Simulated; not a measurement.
# Mn₃GeN₄: single-point calculation

The run: single-point calculation of Mn₃GeN₄ (I-43m, 8 atoms in the cell). Method and program: DFT, PBE, plane waves, PAW.

The structure was made by swapping elements on the sites of another compound; it need not be a known phase.

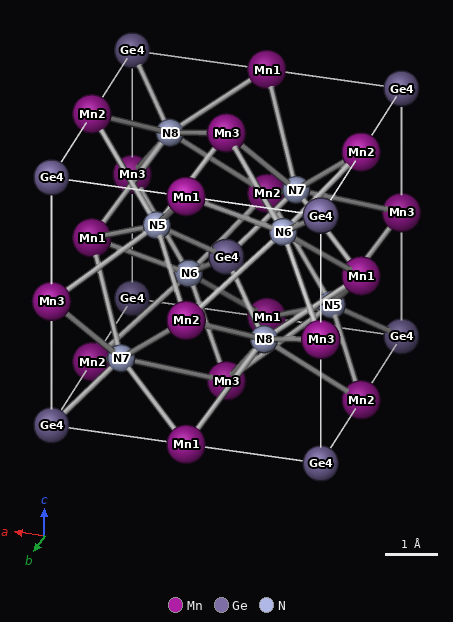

*The input geometry (ball-and-stick view of the cell 2 times as large as that of the calculation, set on its symmetry axes, seen at an oblique angle; atoms are numbered from 1 in the order of the input). An atom can appear more than once, as a periodic image.*

Input:
```yaml
crystal:
  lattice:
    - [-2.7153063667, 2.7153063667, 2.7153063667]
    - [2.7153063667, -2.7153063667, 2.7153063667]
    - [2.7153063667, 2.7153063667, -2.7153063667]
  atoms:
    - { symbol: Mn, position: [0.0, 0.5, 0.5], spin: 3.58 }
    - { symbol: Mn, position: [0.5, 0.0, 0.5], spin: 3.58 }
    - { symbol: Mn, position: [0.5, 0.5, 0.0], spin: 3.58 }
    - { symbol: Ge, position: [0.0, 0.0, 0.0] }
    - { symbol: "N", position: [0.3983743202, 0.3983743202, 0.3983743202] }
    - { symbol: "N", position: [0.6016256798, 0.0, 0.0] }
    - { symbol: "N", position: [0.0, 0.0, 0.6016256798] }
    - { symbol: "N", position: [0.0, 0.6016256798, 0.0] }
basis:
  ecutwfc: "40 Ry/bohr"
kpoints:
  mp_grid: { grid: [10, 10, 10] }
hamiltonian:
  xc: pbe
scf:
  occupations: { method: gaussian, width: 0.1 }
  max_iter: 75
output:
  forces: true
  eigenvalues: true
  stress: true
magnetization:
  spin_polarized: true
```

Hardware: 1 thread of Arm Neoverse V1, 24 GiB of memory available, shared host.

Command:
```bash
dft run input.yaml --threads 1 --pin off --max-ram 2560MiB --backend cpu --events-out ev --progress --plain --runs-dir out
```

The program's output:
```
Error: YAML parse error: error: line 16 column 12: unknown unit factor `Ry/bohr`
  --> <input>:16:12
   |
14 |     - { symbol: "N", position: [0.0, 0.6016256798, 0.0] }
15 | basis:
16 |   ecutwfc: "40 Ry/bohr"
   |            ^ unknown unit factor `Ry/bohr`
17 | kpoints:
18 |   mp_grid: { grid: [10, 10, 10] }
   |
```

What the run reported:

| quantity | value |
| --- | --- |
| outcome | refused by the program |
| space group (tolerance 0.01 Å) | I-43m (217) |

The input was spoiled on purpose: a cutoff in the wrong unit (`basis.ecutwfc`). The program refused the input: “YAML parse error: error: line 16 column 12: unknown unit factor `Ry/bohr` --> <input>:16:12 | 14 | - { symbol: "N", position: [0.0, 0.6016256798, 0.0] } 15 | basis: 16 | ecutwfc: "40 Ry/bohr" | ^ unknown unit factor `Ry/bohr` 17 | kpoints: 18 | mp_grid: { grid: [10, 10, 10] } |”

Cost: the run behind this (8 atoms in its input) lasted 0.02 s of wall time on one thread of Arm Neoverse V1. The machine was shared with other jobs. The program was a development build.
